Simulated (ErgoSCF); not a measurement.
**H2NO (SMILES N[O]): UB3P86(VWN5)/4-31G**

Aim: the vertical electron affinity of H2NO at UB3P86(VWN5)/4-31G, from 2 runs. 

The calculation is run with ErgoSCF 3.8.

6 further runs of the same task are left out: 1 that didn't finish, 5 set aside as unsound or not needed.

## Step 1: The system as given

The species is H2NO (4 atoms), meant as a doublet with charge 0. As SMILES, `N[O]`. The shape is that of a GFN2-xTB optimisation.

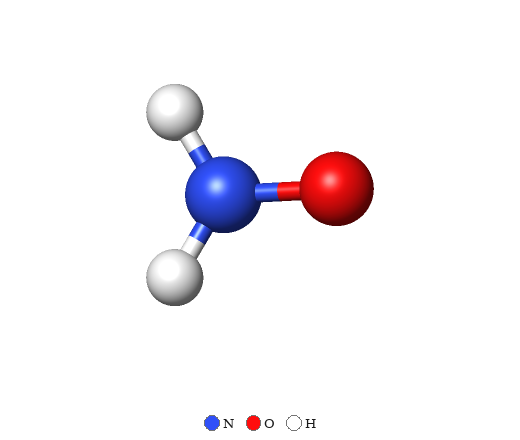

Viewed from a chosen angle; nitrogen blue, oxygen red, hydrogen white.

## Step 2: The energy at UB3P86(VWN5)/4-31G

Contents of input.xyz:

```xyz
4

N     -0.015110     0.041110    -0.107550
O      0.804330     0.357230     0.819800
H     -0.968410     0.390510    -0.050090
H      0.179190    -0.788850    -0.662160
```

Run with:

```
$ ergo -m input.xyz -e 'set_nthreads("env")' -e 'tmpdir = "."' -e 'scf.convergence_threshold = 1e-06' -e 'scf.max_number_of_iterations = 150' -e 'scf.output_mulliken_pop = 1' -e 'spin_polarization = 1' -e 'charge = 0' -e 'basis = "4-31G"' -e 'XC.type = "Turbo"' -e 'scf.use_diagonalization = 1' -e 'run "B3P86"'
```

Output:

```text
[...]
INDF Weighted mixed functional:
[...]
INSC Energy   1 =        -84.39051051954
[...]
INDE E_LUMO =         -0.05291036427
[...]
INSC Energy  22 =       -130.87744887244  ( diff     -0.000000014221712 )
[...]
RESC CONVERGED after  22 iterations.
RESC FINAL ENERGY:       -130.87744887244
RESC FINAL <S2> =          0.75237163036
[...]
INSC SCF: dipole_moment_x [atomic units] =      -0.89708899
INSC SCF: dipole_moment_y [atomic units] =      -0.48805033
INSC SCF: dipole_moment_z [atomic units] =      -0.74163805
[...]
```

It took 11 s on 1 thread of Intel Xeon at 2.50GHz (Skylake/Cascade Lake), shared host; peak memory 0.26 GiB.

## Step 3: The singlet anion, same level

Contents of geom.xyz:

```xyz
4
H2NO
N     -0.015110     0.041110    -0.107550
O      0.804330     0.357230     0.819800
H     -0.968410     0.390510    -0.050090
H      0.179190    -0.788850    -0.662160
```

Run with:

```
$ ergo -m geom.xyz -e 'set_nthreads(1)' -e 'scf.force_unrestricted = 1' -e 'scf.convergence_threshold = 1e-06' -e 'scf.max_number_of_iterations = 150' -e 'basis = "4-31G"' -e 'scf.output_mulliken_pop = 1' -e 'tmpdir = "."' -e 'scf.use_diagonalization = 1' -e 'charge = -1' -e 'XC.type = "Turbo"' -e 'run "B3P86"'
```

Output:

```text
[...]
INDF Weighted mixed functional:
[...]
INSC Energy   1 =        -87.10872155339
[...]
INDE E_LUMO =          0.32762252176
[...]
INSC Energy  15 =       -130.79908834366  ( diff     -0.000000000077989 )
[...]
RESC CONVERGED after  15 iterations.
RESC FINAL ENERGY:       -130.79908834366
RESC FINAL <S2> =         -0.00000000000
[...]
INSC SCF: dipole_moment_x [atomic units] =      -1.39255524
INSC SCF: dipole_moment_y [atomic units] =      -0.73609495
INSC SCF: dipole_moment_z [atomic units] =      -1.19265834
[...]
```

It took 6.3 s on 1 thread of Intel Xeon at 2.50GHz (Skylake/Cascade Lake), shared host; peak memory 0.27 GiB.

## Step 4: What came out

Level: UB3P86(VWN5)/4-31G.

| quantity | value |
| --- | --- |
| doublet H2NO: total energy | -130.87745 Eh |
| doublet H2NO: dipole moment | 3.21 D |
| doublet H2NO: ⟨S²⟩ | 0.752 |
| singlet anion: total energy | -130.79909 Eh |
| vertical electron affinity (to the singlet anion) | -2.132 eV |

**Reading.** The anion lies 2.13 eV (206 kJ/mol) above the neutral: the electron isn't bound at this level, and such a value depends on the basis. Without diffuse functions anions come out too high. Mulliken charges (singlet anion) run from -0.80 on O2 to +0.14 on H3.
